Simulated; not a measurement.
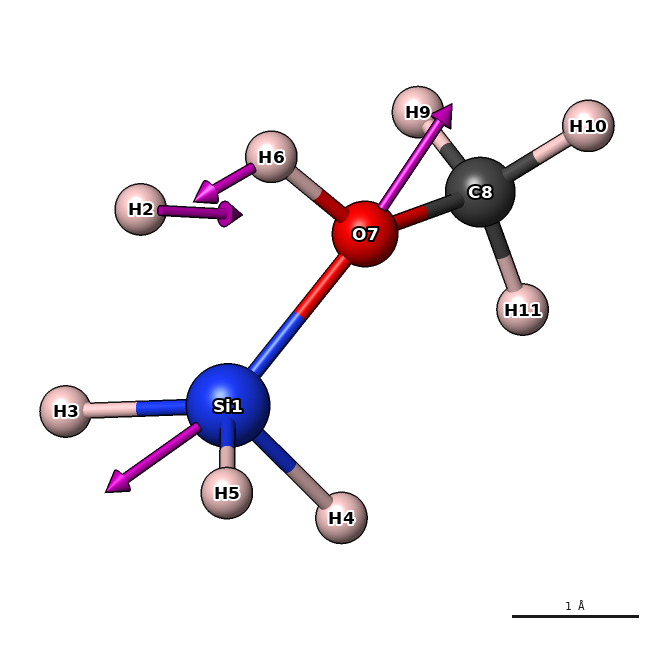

Arrows show the forces on the atoms, 0.9 Å of arrow for 1 eV/Å; forces under a tenth of the largest aren't drawn. Level of theory: PBE0-D4/def2-SVP.

Which bond do the forces act along most?

Si1–O7, now 1.764 Å: the forces push its atoms apart, so a first step downhill lengthens it.

List the force components in the frame of the picture (x right, y up, z towards the viewer), in eV/Å.

```csv
atom,Fx,Fy,Fz
Si1,−0.83,−0.59,0.34
H2,0.73,−0.04,−0.51
H3,0.00,0.00,0.00
H4,0.00,0.00,0.00
H5,0.00,0.00,0.00
H6,−0.53,−0.31,0.30
O7,0.63,0.94,−0.11
C8,0.00,0.00,0.00
H9,0.00,0.00,0.00
H10,0.00,0.00,−0.01
H11,0.00,0.01,0.00
```

Cost: the PBE0-D4/def2-SVP run behind this (11 atoms in its input) took 4.8 min on 4 threads of Intel Xeon at 2.5 GHz. The host was shared, so the time is rough. The program was a development build.
